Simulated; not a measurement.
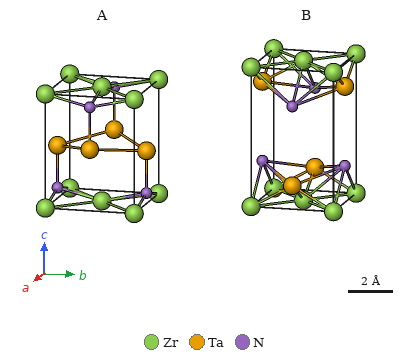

Two geometries of crystalline ZrTaN (a generated structure, set up in P4/nmm) (coarse preliminary run), drawn at one scale. One is the start of a relaxation, the other its converged end. The picture is a ball-and-stick view of the cell of the calculation, seen slightly off an axis.

All numbers below come from DFT PBE, scalar-relativistic, plane waves, PAW. Settings: plane-wave cutoff 420 eV; k-point mesh 4 × 4 × 4; occupations gaussian; smearing width 0.1 eV; no spin polarisation; cell and atoms relaxed; force threshold 0.04 eV/Å; at most 70 steps.

Question: Which one is relaxed?

Answer: Structure A is the relaxed one. Over 19 accepted moves (22 points after the start) the energy falls by 28.444 eV per cell of the calculation. The largest force component goes from 12 to 0.011 eV/Å. The pressure goes from 55.05 to 0.14 GPa. The line search rejected the trial steps at points 9, 19 of the run. The SCF was repeated once at an unchanged geometry on a basis and grid sized afresh for the cell, which shifted the energy by 23.9 meV per cell of the calculation at most. The largest moves relative to the cell, 1.99 Å, are those of Ta atoms. Largest moves by element: Ta 1.99 Å, N 0.92 Å. Zr stays in place. Cell: a = b 3.934 → 4.246 Å (+7.9 %), c 6.587 → 5.392 Å (−18.1 %). Volume −4.7 %. Among the contacts that change: Ta–Zr 5.823 → 3.276 Å, Ta–Ta 5.184 → 3.029 Å, N–Ta 3.748 → 1.997 Å, Ta–Zr 2.257 → 3.592 Å. New bonds form, among them: N–Ta (3.75 → 2.00 Å). Among the angles between lasting bonds that change: Zr–N–Zr 97.3° → 153.6°, Zr–N–Zr 64.1° → 87.0°. The space group stays P4/nmm (No. 129). Cost: 2.2 min on 1 thread of Arm Neoverse V1 (shared host), peak memory 0.39 GiB.

Limits of the set-up: the k-point mesh is coarse for a cell with partly filled bands.
